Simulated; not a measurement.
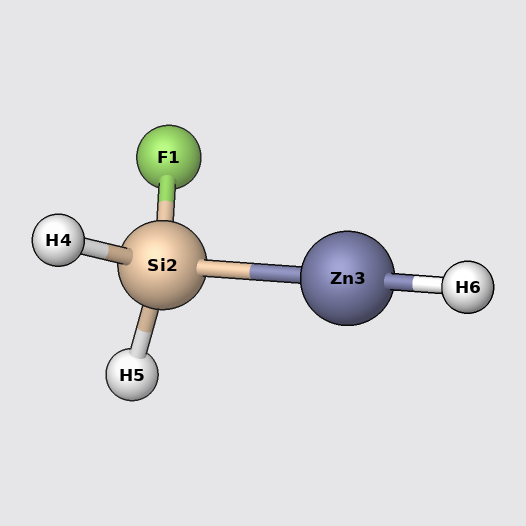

Computed geometry: PBE0-D4/def2-TZVP optimisation. No frequency run is at hand to confirm it as a minimum.

> What is the geometry at Zn3?

Zn3 has 2 neighbours (Si2 at 2.40, H6 at 1.56 Å); the arrangement is linear.

> Describe the coordination of atom 2.

Si2 has 4 neighbours (F1 at 1.62, Zn3 at 2.40, H4 at 1.49, H5 at 1.49 Å); the arrangement is tetrahedral.

Time and hardware: the PBE0-D4/def2-TZVP relaxation behind this (6 atoms in its input) needed 19 s on 2 threads of Arm Neoverse V2. The host was shared, and the program was a development build.
